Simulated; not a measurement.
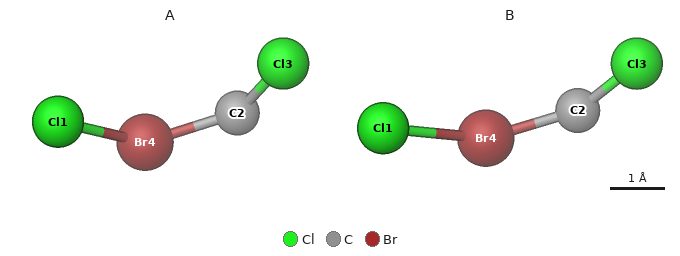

Two geometries of CBrCl$_{2}$ (charge +1), drawn at one scale. One is the start of a relaxation, the other its converged end. A ball-and-stick model, seen from a free direction.

Computed with RKS PBE0-D4/def2-TZVP. (force threshold 0.005 eV/Å; at most 200 steps)

> Which one is relaxed?

Structure A is the relaxed one. Over 8 geometry steps the energy falls by 2.58 kcal/mol. The largest force component goes from 0.87 to 0.0038 eV/Å. The atom that moves furthest after the best rigid fit is Cl1 (0.30 Å). Largest moves by element: Cl 0.30 Å, Br 0.14 Å, C 0.08 Å. Among the contacts that change: Cl1–Br4 2.306 → 2.199 Å, C2–Cl3 1.601 → 1.590 Å, C2–Br4 1.783 → 1.794 Å. Bond angles that change, for instance: Cl1–Br4–C2 143.0° → 131.9°, Cl3–C2–Br4 141.4° → 131.6°.

Timing: the PBE0-D4/def2-TZVP run behind this (4 atoms in its input) took 34 s of wall time on 2 threads of Arm Neoverse V2. The host was shared, so the time is rough. The program was a development build.
